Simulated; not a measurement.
# Molecular dynamics, with input and output: WH2OF5 (part 1 of 3)

The run: molecular dynamics of WH2OF5, multiplicity 2. Method and program: UKS PBE/def2-SVP.

It belongs to a series of runs on one base structure; here: dynamics from the highest image of the converged band.

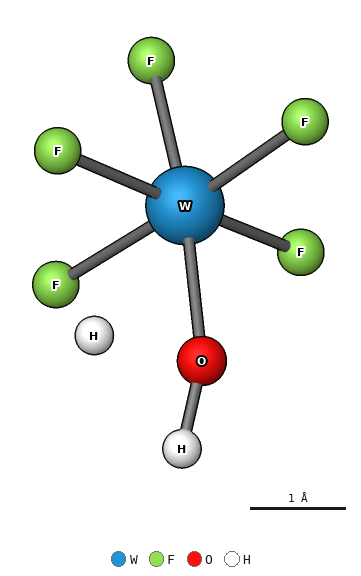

Figure 1. The starting structure (ball-and-stick view, seen at an oblique angle). Sticks mark near contacts.

**Key numbers**

| quantity | value |
| --- | --- |
| outcome | finished |
| mean temperature over the second half | 650 K |
| trajectory | 200 steps, 100 fs |
| ensemble | nve |
| temperature in the input | 100.0 K |
| time step | 0.5 fs |
| potential energy (last step) | −17469.5279 eV |
| mean-field energy (last step) | −17469.5279 eV |
| ⟨S²⟩ (last step) | 0.753 |
| largest force (length of the vector) (last step) | 1.935 eV/Å |
| hardware | 4 threads of Arm Neoverse V2, 24 GiB of memory available, shared host |
| wall time | 9.8 min (CPU time 38 min) |
| peak memory | 0.24 GiB |

**Notes**

So short a trajectory is not equilibrated.

**Input**
```yaml
crystal:
  periodic: [false, false, false]
  atoms:
    - { symbol: W, position_ang: [0.100061, -0.022336, 0.058153] }
    - { symbol: F, position_ang: [0.417132, 0.092627, 1.988873] }
    - { symbol: F, position_ang: [1.952129, 0.117436, -0.264828] }
    - { symbol: F, position_ang: [0.050689, 1.842487, 0.147427] }
    - { symbol: F, position_ang: [-1.729682, 0.008615, 0.508236] }
    - { symbol: O, position_ang: [0.179702, -1.865107, 0.232235] }
    - { symbol: H, position_ang: [0.320202, -2.713438, 0.683406] }
    - { symbol: F, position_ang: [-0.182773, -0.032939, -1.787183] }
    - { symbol: H, position_ang: [-0.725861, 0.205551, 2.875979] }
magnetization:
  spin_polarized: true
  initial_magnetization: 1
basis:
  gaussian: { orbitals: def2-SVP }
hamiltonian:
  xc: pbe
md:
  timestep: 0.5
  n_steps: 200
  ensemble: nve
  temperature: 100.0
  initial_velocities: maxwell_boltzmann
  seed: 5568
```

Launch command:
```bash
dft run input.yaml --threads 4 --pin off --max-ram 5120MiB --backend cpu --events-out ev --progress --plain --runs-dir out
```

**Output**
```
Engine: dft, aarch64-unknown-linux-gnu
Functional definition: PBE
  parameter kappa = 0.804
  parameter beta = 0.06672455060314922
  exchange = pbe_x(kappa = kappa, mu = beta*pi^2/3)
  correlation = pbe_c(beta = beta)
1306 factors; their error is unknown
mean field evaluation 1: about -17453.9159 eV, gradient 6.6e1 eV
mean field evaluation 2: about -17233.4345 eV, gradient 2.2e2 eV
mean field evaluation 4: about -17466.5457 eV, gradient 2.4e1 eV
mean field evaluation 8: about -17468.9198 eV, gradient 2.1e0 eV
mean field evaluation 16: about -17468.8771 eV, gradient 2.9e-2 eV
mean field evaluation 32: about -17467.0281 eV, gradient 4.3e0 eV
mean field -17468.87711826 eV, -641.9693932658 hartree, gradient 3.2e-5 eV, S^2 0.756399; 3 other end points of the search recorded, 0 dependent functions left out
the calculation of the forces begins
reference -17468.87718985 eV, -641.9693958967 hartree; 35, 34 occupied and 91, 92 virtual orbitals, 1306 factors
md step     0: t =     0.00 fs  T =   100.0 K  F+E_penalty+E_count = -17468.87711826 eV  E_kin = 0.090482 eV  conserved = -17468.78663626 eV  (85 SCF iters)
these checks for a lower state are left out or cut short: starts, cluster_reference, orbital_swaps, neighbouring_geometries, increment
1306 factors; their error is unknown
mean field -17468.87556411 eV, -641.9693361518 hartree, gradient 1.2e-5 eV, S^2 0.756435; 0 other end points of the search recorded, 0 dependent functions left out
the calculation of the forces begins
reference -17468.87563565 eV, -641.9693387811 hartree; 35, 34 occupied and 91, 92 virtual orbitals, 1306 factors
md step     1: t =     0.50 fs  T =    98.4 K  F+E_penalty+E_count = -17468.87556411 eV  E_kin = 0.088993 eV  conserved = -17468.78657087 eV  (39 SCF iters)
[... from here on the SCF iterations and repeated set-up lines of each step are left out, up to the last step ...]
md step     2: t =     1.00 fs  T =    94.2 K  F+E_penalty+E_count = -17468.87168761 eV  E_kin = 0.085249 eV  conserved = -17468.78643832 eV  (39 SCF iters)
md step     3: t =     1.50 fs  T =    89.8 K  F+E_penalty+E_count = -17468.86751660 eV  E_kin = 0.081215 eV  conserved = -17468.78630116 eV  (40 SCF iters)
md step     4: t =     2.00 fs  T =    87.3 K  F+E_penalty+E_count = -17468.86518403 eV  E_kin = 0.078972 eV  conserved = -17468.78621246 eV  (39 SCF iters)
md step     5: t =     2.50 fs  T =    88.3 K  F+E_penalty+E_count = -17468.86607778 eV  E_kin = 0.079876 eV  conserved = -17468.78620216 eV  (39 SCF iters)
md step     6: t =     3.00 fs  T =    92.9 K  F+E_penalty+E_count = -17468.87035793 eV  E_kin = 0.084087 eV  conserved = -17468.78627134 eV  (39 SCF iters)
md step     7: t =     3.50 fs  T =   100.1 K  F+E_penalty+E_count = -17468.87693773 eV  E_kin = 0.090545 eV  conserved = -17468.78639269 eV  (39 SCF iters)
md step     8: t =     4.00 fs  T =   107.7 K  F+E_penalty+E_count = -17468.88393103 eV  E_kin = 0.097418 eV  conserved = -17468.78651328 eV  (39 SCF iters)
md step     9: t =     4.50 fs  T =   113.8 K  F+E_penalty+E_count = -17468.88949393 eV  E_kin = 0.102925 eV  conserved = -17468.78656898 eV  (39 SCF iters)
md step    10: t =     5.00 fs  T =   117.5 K  F+E_penalty+E_count = -17468.89282590 eV  E_kin = 0.106315 eV  conserved = -17468.78651097 eV  (39 SCF iters)
md step    11: t =     5.50 fs  T =   120.0 K  F+E_penalty+E_count = -17468.89489533 eV  E_kin = 0.108554 eV  conserved = -17468.78634107 eV  (39 SCF iters)
md step    12: t =     6.00 fs  T =   124.0 K  F+E_penalty+E_count = -17468.89836749 eV  E_kin = 0.112240 eV  conserved = -17468.78612797 eV  (39 SCF iters)
md step    13: t =     6.50 fs  T =   133.2 K  F+E_penalty+E_count = -17468.90653110 eV  E_kin = 0.120556 eV  conserved = -17468.78597492 eV  (39 SCF iters)
md step    14: t =     7.00 fs  T =   150.1 K  F+E_penalty+E_count = -17468.92174116 eV  E_kin = 0.135795 eV  conserved = -17468.78594644 eV  (39 SCF iters)
md step    15: t =     7.50 fs  T =   175.1 K  F+E_penalty+E_count = -17468.94446178 eV  E_kin = 0.158447 eV  conserved = -17468.78601496 eV  (40 SCF iters)
md step    16: t =     8.00 fs  T =   207.3 K  F+E_penalty+E_count = -17468.97368551 eV  E_kin = 0.187606 eV  conserved = -17468.78607986 eV  (38 SCF iters)
md step    17: t =     8.50 fs  T =   245.8 K  F+E_penalty+E_count = -17469.00844994 eV  E_kin = 0.222408 eV  conserved = -17468.78604144 eV  (40 SCF iters)
md step    18: t =     9.00 fs  T =   291.2 K  F+E_penalty+E_count = -17469.04936656 eV  E_kin = 0.263499 eV  conserved = -17468.78586774 eV  (41 SCF iters)
md step    19: t =     9.50 fs  T =   346.5 K  F+E_penalty+E_count = -17469.09917011 eV  E_kin = 0.313550 eV  conserved = -17468.78561998 eV  (42 SCF iters)
md step    20: t =    10.00 fs  T =   416.0 K  F+E_penalty+E_count = -17469.16185374 eV  E_kin = 0.376370 eV  conserved = -17468.78548381 eV  (42 SCF iters)
md step    21: t =    10.50 fs  T =   501.8 K  F+E_penalty+E_count = -17469.23994670 eV  E_kin = 0.454056 eV  conserved = -17468.78589109 eV  (43 SCF iters)
md step    22: t =    11.00 fs  T =   597.4 K  F+E_penalty+E_count = -17469.32830944 eV  E_kin = 0.540541 eV  conserved = -17468.78776869 eV  (48 SCF iters)
md step    23: t =    11.50 fs  T =   674.7 K  F+E_penalty+E_count = -17469.40241156 eV  E_kin = 0.610497 eV  conserved = -17468.79191434 eV  (47 SCF iters)
md step    24: t =    12.00 fs  T =   679.8 K  F+E_penalty+E_count = -17469.41153570 eV  E_kin = 0.615095 eV  conserved = -17468.79644099 eV  (45 SCF iters)
md step    25: t =    12.50 fs  T =   565.0 K  F+E_penalty+E_count = -17469.30753127 eV  E_kin = 0.511239 eV  conserved = -17468.79629210 eV  (42 SCF iters)
md step    26: t =    13.00 fs  T =   363.6 K  F+E_penalty+E_count = -17469.11641149 eV  E_kin = 0.328968 eV  conserved = -17468.78744383 eV  (43 SCF iters)
md step    27: t =    13.50 fs  T =   226.1 K  F+E_penalty+E_count = -17468.98210157 eV  E_kin = 0.204577 eV  conserved = -17468.77752461 eV  (42 SCF iters)
md step    28: t =    14.00 fs  T =   293.9 K  F+E_penalty+E_count = -17469.04672164 eV  E_kin = 0.265887 eV  conserved = -17468.78083436 eV  (42 SCF iters)
md step    29: t =    14.50 fs  T =   521.5 K  F+E_penalty+E_count = -17469.26406593 eV  E_kin = 0.471884 eV  conserved = -17468.79218185 eV  (42 SCF iters)
md step    30: t =    15.00 fs  T =   738.0 K  F+E_penalty+E_count = -17469.46513951 eV  E_kin = 0.667736 eV  conserved = -17468.79740307 eV  (42 SCF iters)
md step    31: t =    15.50 fs  T =   836.8 K  F+E_penalty+E_count = -17469.55250077 eV  E_kin = 0.757159 eV  conserved = -17468.79534146 eV  (40 SCF iters)
md step    32: t =    16.00 fs  T =   822.8 K  F+E_penalty+E_count = -17469.53564647 eV  E_kin = 0.744471 eV  conserved = -17468.79117503 eV  (42 SCF iters)
md step    33: t =    16.50 fs  T =   746.9 K  F+E_penalty+E_count = -17469.46391934 eV  E_kin = 0.675838 eV  conserved = -17468.78808131 eV  (42 SCF iters)
md step    34: t =    17.00 fs  T =   652.9 K  F+E_penalty+E_count = -17469.37743987 eV  E_kin = 0.590799 eV  conserved = -17468.78664096 eV  (40 SCF iters)
md step    35: t =    17.50 fs  T =   563.4 K  F+E_penalty+E_count = -17469.29588510 eV  E_kin = 0.509742 eV  conserved = -17468.78614344 eV  (42 SCF iters)
md step    36: t =    18.00 fs  T =   486.7 K  F+E_penalty+E_count = -17469.22634320 eV  E_kin = 0.440398 eV  conserved = -17468.78594491 eV  (43 SCF iters)
md step    37: t =    18.50 fs  T =   426.5 K  F+E_penalty+E_count = -17469.17172287 eV  E_kin = 0.385927 eV  conserved = -17468.78579626 eV  (44 SCF iters)
md step    38: t =    19.00 fs  T =   385.3 K  F+E_penalty+E_count = -17469.13429169 eV  E_kin = 0.348642 eV  conserved = -17468.78564923 eV  (43 SCF iters)
md step    39: t =    19.50 fs  T =   365.6 K  F+E_penalty+E_count = -17469.11635374 eV  E_kin = 0.330843 eV  conserved = -17468.78551083 eV  (40 SCF iters)
md step    40: t =    20.00 fs  T =   369.9 K  F+E_penalty+E_count = -17469.12011426 eV  E_kin = 0.334732 eV  conserved = -17468.78538265 eV  (109 SCF iters)
md step    41: t =    20.50 fs  T =   400.5 K  F+E_penalty+E_count = -17469.14763974 eV  E_kin = 0.362395 eV  conserved = -17468.78524508 eV  (44 SCF iters)
md step    42: t =    21.00 fs  T =   459.8 K  F+E_penalty+E_count = -17469.20114642 eV  E_kin = 0.416068 eV  conserved = -17468.78507846 eV  (46 SCF iters)
md step    43: t =    21.50 fs  T =   550.8 K  F+E_penalty+E_count = -17469.28330917 eV  E_kin = 0.498361 eV  conserved = -17468.78494834 eV  (44 SCF iters)
md step    44: t =    22.00 fs  T =   675.2 K  F+E_penalty+E_count = -17469.39622760 eV  E_kin = 0.610959 eV  conserved = -17468.78526828 eV  (46 SCF iters)
md step    45: t =    22.50 fs  T =   827.3 K  F+E_penalty+E_count = -17469.53558180 eV  E_kin = 0.748564 eV  conserved = -17468.78701763 eV  (47 SCF iters)
md step    46: t =    23.00 fs  T =   980.5 K  F+E_penalty+E_count = -17469.67810446 eV  E_kin = 0.887194 eV  conserved = -17468.79091014 eV  (44 SCF iters)
md step    47: t =    23.50 fs  T =  1078.2 K  F+E_penalty+E_count = -17469.77213262 eV  E_kin = 0.975583 eV  conserved = -17468.79654948 eV  (42 SCF iters)
md step    48: t =    24.00 fs  T =  1044.2 K  F+E_penalty+E_count = -17469.74602676 eV  E_kin = 0.944840 eV  conserved = -17468.80118698 eV  (41 SCF iters)
md step    49: t =    24.50 fs  T =   838.9 K  F+E_penalty+E_count = -17469.55663830 eV  E_kin = 0.759070 eV  conserved = -17468.79756860 eV  (41 SCF iters)
md step    50: t =    25.00 fs  T =   562.1 K  F+E_penalty+E_count = -17469.29079695 eV  E_kin = 0.508577 eV  conserved = -17468.78222043 eV  (41 SCF iters)
md step    51: t =    25.50 fs  T =   453.0 K  F+E_penalty+E_count = -17469.18322704 eV  E_kin = 0.409874 eV  conserved = -17468.77335293 eV  (44 SCF iters)
md step    52: t =    26.00 fs  T =   630.7 K  F+E_penalty+E_count = -17469.35653584 eV  E_kin = 0.570715 eV  conserved = -17468.78582110 eV  (43 SCF iters)
md step    53: t =    26.50 fs  T =   924.3 K  F+E_penalty+E_count = -17469.63599676 eV  E_kin = 0.836310 eV  conserved = -17468.79968631 eV  (42 SCF iters)
md step    54: t =    27.00 fs  T =  1105.8 K  F+E_penalty+E_count = -17469.80162366 eV  E_kin = 1.000564 eV  conserved = -17468.80105985 eV  (41 SCF iters)
md step    55: t =    27.50 fs  T =  1109.3 K  F+E_penalty+E_count = -17469.79946461 eV  E_kin = 1.003697 eV  conserved = -17468.79576781 eV  (42 SCF iters)
md step    56: t =    28.00 fs  T =   990.1 K  F+E_penalty+E_count = -17469.68627486 eV  E_kin = 0.895859 eV  conserved = -17468.79041551 eV  (42 SCF iters)
md step    57: t =    28.50 fs  T =   824.9 K  F+E_penalty+E_count = -17469.53338612 eV  E_kin = 0.746379 eV  conserved = -17468.78700693 eV  (42 SCF iters)
md step    58: t =    29.00 fs  T =   667.7 K  F+E_penalty+E_count = -17469.38947321 eV  E_kin = 0.604104 eV  conserved = -17468.78536943 eV  (44 SCF iters)
md step    59: t =    29.50 fs  T =   546.0 K  F+E_penalty+E_count = -17469.27887566 eV  E_kin = 0.494046 eV  conserved = -17468.78482973 eV  (46 SCF iters)
md step    60: t =    30.00 fs  T =   470.1 K  F+E_penalty+E_count = -17469.21012760 eV  E_kin = 0.425381 eV  conserved = -17468.78474645 eV  (46 SCF iters)
md step    61: t =    30.50 fs  T =   442.3 K  F+E_penalty+E_count = -17469.18492367 eV  E_kin = 0.400213 eV  conserved = -17468.78471068 eV  (42 SCF iters)
md step    62: t =    31.00 fs  T =   463.5 K  F+E_penalty+E_count = -17469.20402199 eV  E_kin = 0.419416 eV  conserved = -17468.78460587 eV  (43 SCF iters)
md step    63: t =    31.50 fs  T =   535.3 K  F+E_penalty+E_count = -17469.26897701 eV  E_kin = 0.484359 eV  conserved = -17468.78461823 eV  (46 SCF iters)
md step    64: t =    32.00 fs  T =   656.7 K  F+E_penalty+E_count = -17469.37942809 eV  E_kin = 0.594212 eV  conserved = -17468.78521639 eV  (44 SCF iters)
md step    65: t =    32.50 fs  T =   817.1 K  F+E_penalty+E_count = -17469.52633077 eV  E_kin = 0.739307 eV  conserved = -17468.78702372 eV  (43 SCF iters)
md step    66: t =    33.00 fs  T =   986.2 K  F+E_penalty+E_count = -17469.68301105 eV  E_kin = 0.892354 eV  conserved = -17468.79065730 eV  (43 SCF iters)
md step    67: t =    33.50 fs  T =  1106.6 K  F+E_penalty+E_count = -17469.79747571 eV  E_kin = 1.001284 eV  conserved = -17468.79619167 eV  (41 SCF iters)
md step    68: t =    34.00 fs  T =  1099.2 K  F+E_penalty+E_count = -17469.79591289 eV  E_kin = 0.994542 eV  conserved = -17468.80137059 eV  (41 SCF iters)
md step    69: t =    34.50 fs  T =   911.0 K  F+E_penalty+E_count = -17469.62364684 eV  E_kin = 0.824325 eV  conserved = -17468.79932196 eV  (41 SCF iters)
md step    70: t =    35.00 fs  T =   617.8 K  F+E_penalty+E_count = -17469.34381683 eV  E_kin = 0.559010 eV  conserved = -17468.78480649 eV  (41 SCF iters)
md step    71: t =    35.50 fs  T =   453.2 K  F+E_penalty+E_count = -17469.18310819 eV  E_kin = 0.410058 eV  conserved = -17468.77305067 eV  (43 SCF iters)
md step    72: t =    36.00 fs  T =   577.5 K  F+E_penalty+E_count = -17469.30535701 eV  E_kin = 0.522488 eV  conserved = -17468.78286866 eV  (43 SCF iters)
md step    73: t =    36.50 fs  T =   858.7 K  F+E_penalty+E_count = -17469.57488563 eV  E_kin = 0.776993 eV  conserved = -17468.79789297 eV  (42 SCF iters)
md step    74: t =    37.00 fs  T =  1060.5 K  F+E_penalty+E_count = -17469.76057077 eV  E_kin = 0.959531 eV  conserved = -17468.80104019 eV  (41 SCF iters)
md step    75: t =    37.50 fs  T =  1090.2 K  F+E_penalty+E_count = -17469.78292350 eV  E_kin = 0.986448 eV  conserved = -17468.79647580 eV  (41 SCF iters)
md step    76: t =    38.00 fs  T =   988.5 K  F+E_penalty+E_count = -17469.68567176 eV  E_kin = 0.894402 eV  conserved = -17468.79127013 eV  (41 SCF iters)
md step    77: t =    38.50 fs  T =   827.6 K  F+E_penalty+E_count = -17469.53661741 eV  E_kin = 0.748809 eV  conserved = -17468.78780888 eV  (41 SCF iters)
md step    78: t =    39.00 fs  T =   662.1 K  F+E_penalty+E_count = -17469.38505669 eV  E_kin = 0.599108 eV  conserved = -17468.78594900 eV  (39 SCF iters)
md step    79: t =    39.50 fs  T =   523.8 K  F+E_penalty+E_count = -17469.25896936 eV  E_kin = 0.473944 eV  conserved = -17468.78502573 eV  (40 SCF iters)
md step    80: t =    40.00 fs  T =   429.3 K  F+E_penalty+E_count = -17469.17294346 eV  E_kin = 0.388414 eV  conserved = -17468.78452978 eV  (43 SCF iters)
md step    81: t =    40.50 fs  T =   387.8 K  F+E_penalty+E_count = -17469.13507954 eV  E_kin = 0.350845 eV  conserved = -17468.78423454 eV  (41 SCF iters)
md step    82: t =    41.00 fs  T =   404.4 K  F+E_penalty+E_count = -17469.15010559 eV  E_kin = 0.365944 eV  conserved = -17468.78416206 eV  (43 SCF iters)
md step    83: t =    41.50 fs  T =   480.2 K  F+E_penalty+E_count = -17469.21899088 eV  E_kin = 0.434511 eV  conserved = -17468.78447961 eV  (42 SCF iters)
md step    84: t =    42.00 fs  T =   609.0 K  F+E_penalty+E_count = -17469.33649293 eV  E_kin = 0.551073 eV  conserved = -17468.78542043 eV  (41 SCF iters)
md step    85: t =    42.50 fs  T =   774.2 K  F+E_penalty+E_count = -17469.48783507 eV  E_kin = 0.700541 eV  conserved = -17468.78729369 eV  (42 SCF iters)
md step    86: t =    43.00 fs  T =   943.9 K  F+E_penalty+E_count = -17469.64454428 eV  E_kin = 0.854023 eV  conserved = -17468.79052132 eV  (41 SCF iters)
```
